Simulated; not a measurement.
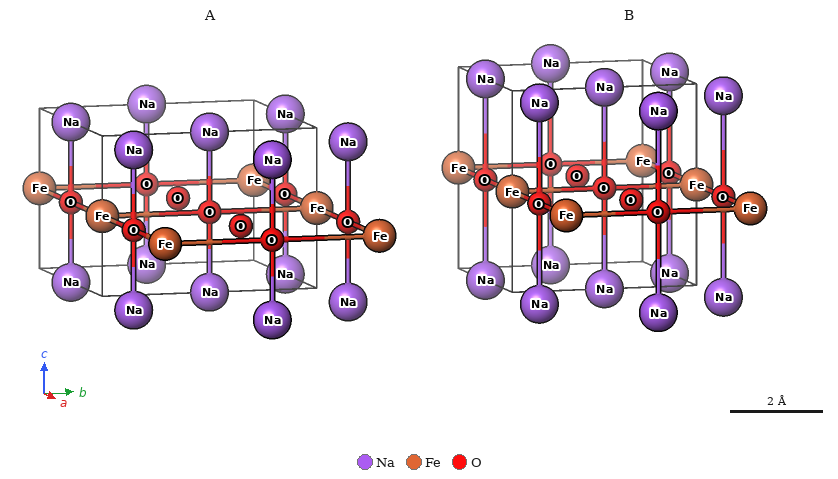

Two geometries of a crystal of Na₂FeO₃ (a generated structure, set up in P4/mmm) (coarse preliminary run), drawn at one scale. One is the start of a relaxation, the other its converged end. Style: ball-and-stick. Shown: the cell of the calculation, repeated 2 × 1 × 1 with one cell outlined, slightly off an axis.

Theory: DFT PBE, scalar-relativistic, plane waves, PAW. (plane-wave cutoff 420 eV; k-point mesh 4 × 4 × 6; occupations gaussian; smearing width 0.1 eV; collinear spin; cell and atoms relaxed; force threshold 0.04 eV/Å; at most 70 steps)

> Which one is relaxed?

Structure B is the relaxed one. The atoms keep their places relative to the cell (all moves are under 0.005 Å). The drawn cell changes as follows: a = b 4.865 → 4.176 Å (−14.2 %), c 3.519 → 4.424 Å (+25.7 %); the volume changes by −7.4 %. Among the contacts that change: Na–Na 3.440 → 2.953 Å, Na–O 1.760 → 2.212 Å, Fe–O 2.432 → 2.088 Å. The space group stays P4/mmm (No. 123). Over 11 accepted moves (14 points after the start) the energy falls by 896 meV per atom. All forces vanish by symmetry, so only the cell relaxes. Pressure: 17.88 GPa at the start and −0.04 GPa at the end. At 3 points the geometry stayed and the basis and grid were re-selected for the new cell (energy shift of 39.9 meV per atom at most each time). The run may lie on a higher electronic state than the lowest, so the end point isn't shown to be the ground-state structure.

The PBE cell relaxation behind this (6 atoms in its input) took 4.5 min on one thread of Intel Xeon Platinum 8259CL (Skylake/Cascade Lake), with a peak memory of 0.65 GiB. Command: `dft run input.yaml --threads 1 --pin off --max-ram 2560MiB --backend cpu --events-out ev --progress --plain --runs-dir out`. The host was shared, so the time is rough. The program was a development build.
